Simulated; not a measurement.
# Static equation of state of rutile SnO2, size series (72 atoms)

The cell holds 72 atoms: 24 Sn and 48 O. Its edges and angles: a = 9.738 Å, b = 9.738 Å, c = 9.758 Å, α = 90.0°, β = 90.0°, γ = 90.0°. It derives from SnO2 (rutile), repeated 2×2×3. The starting structure: Rutile SnO2 (cell 4.737, 4.737, 3.186, 90, 90, 90), 2 x 2 x 3 conventional cells; ideal positions.

Calculated with an electronic-structure code: Kohn-Sham DFT, RPBE, PAW (set soft_1), plane waves; cutoff 420 eV, Γ point, fixed occupations. Cell and atoms were relaxed first, to V0 = 12.853 Å³ an atom at a residual P0 = 0.014 GPa. The cell was then scaled evenly, and the atoms were relaxed at each volume.

| volume (Å³/atom) | pressure (GPa) |
| --- | --- |
| 11.568 | 22.59 |
| 12.082 | ? |
| 12.468 | 5.491 |
| 13.239 | -4.533 |

Task: Fit the third-order Birch–Murnaghan equation to the rows given and interpolate to the withheld row.

**Working.**

Take the Eulerian strain f = ½[(V0/V)^(2/3) − 1] and the normalised pressure F = (P − P0) / [3f(1 + 2f)^(5/2)]. The third-order Birch–Murnaghan equation is then the line F = B0 + (3/2)B0(B′ − 4) f, so u = f and v = F.

| u = f | v = F (GPa) |
| --- | --- |
| 0.0363828 | 173.512 |
| 0.0102568 | 169.178 |
| -0.00975603 | 163.195 |

With n = 3: mean u = 0.0122945, mean v = 168.628, Σ(u − ū)² = 0.0010706, Σ(u − ū)(v − v̄) = 0.23633. Slope b = 0.23633 / 0.0010706 = 220.74; intercept a = v̄ − b ū = 165.91.

So B0 = a = 166 GPa and B′ = 4 + 2b/(3a) = 4.89. At the withheld volume f = 0.02106, F = a + b f = 170.6 GPa, and P = P0 + 3f(1 + 2f)^(5/2) F.

Prediction at 12.082: 11.96 GPa. The run gave 12.03 GPa, so the fit is low by 0.066 GPa (0.55 % of the value).

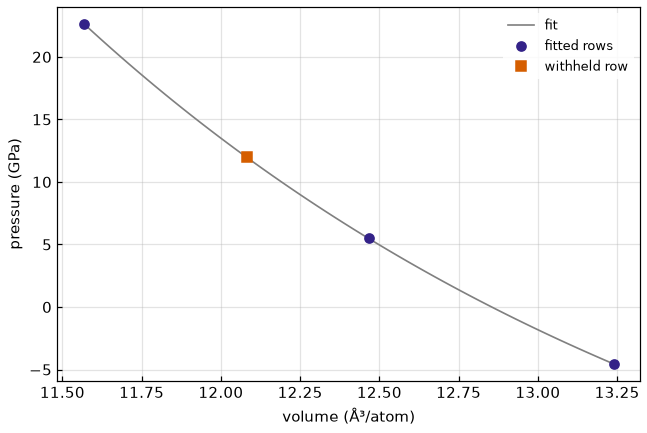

The fit, the rows that it rests on and the withheld row.

B′ = 4.9 lies in the range of 3 to 6 that is common for dense crystals. Among the rows given, the largest miss of the fit is at 11.568, by 0.056 GPa (0.21 % of the range of the table).

Limits: Static cells at zero temperature; the cell shape is held. The program notes that the SCF threshold of these relaxations is loose for the stress. Only the Γ point is sampled, in a cell whose shortest periodic width is 10 Å.

Measured cost of this study's runs, whether or not they are used above (RPBE, SnO2, 72 atoms, k-mesh 1×1×1, cutoff 420 eV), all on 4 threads of Intel Xeon Platinum 8488C (Sapphire Rapids), shared host:

| run | runs | wall time |
| --- | --- | --- |
| SCF and DOS | 1 | 10 s |
| relaxation of atoms | 4 | 12 to 17 s each |

[Hosts, paths, dates, database ids (printed as entryN), source tags and the programs' standing remarks are cut or masked in the printed files.]
